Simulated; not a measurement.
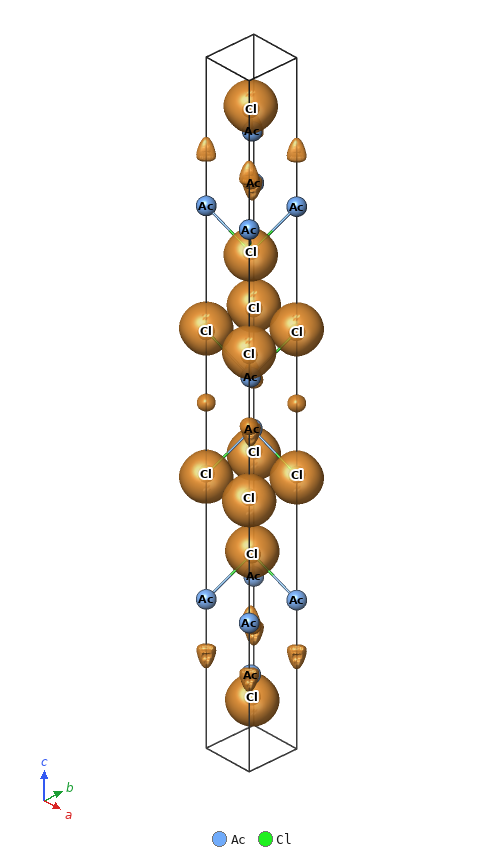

*AcCl. Isosurface of the ELF at 0.7 (orange), seen at an oblique angle. Core shells and regions of very low density are left out. Sticks mark near contacts.*

Space group R-3m; started from the LaCl prototype, which need not be the ambient phase; changed on purpose from its base cell (volume × 1.040).

Method: DFT PBE, scalar-relativistic, plane waves, PAW.

In a PAW calculation such maps are meaningful between the atoms, not at the nuclei.

**Identify the bonds, lone pairs and shells in this picture.**

The ELF exceeds this value in six regions wrapped around Cl (the valence shell of each) and nine pockets between the atoms, centred on no nucleus (multi-centre or interstitial), counted in one cell of 12 atoms. Regions shared between cells count once.

Values along some short contacts:
Ac–Cl (3.07 Å): the ELF peaks at about 0.85 in the valence shell of Cl, 0.8 Å from its nucleus, and drops to about 0.15 between the two atoms (no localised pair shows between them).
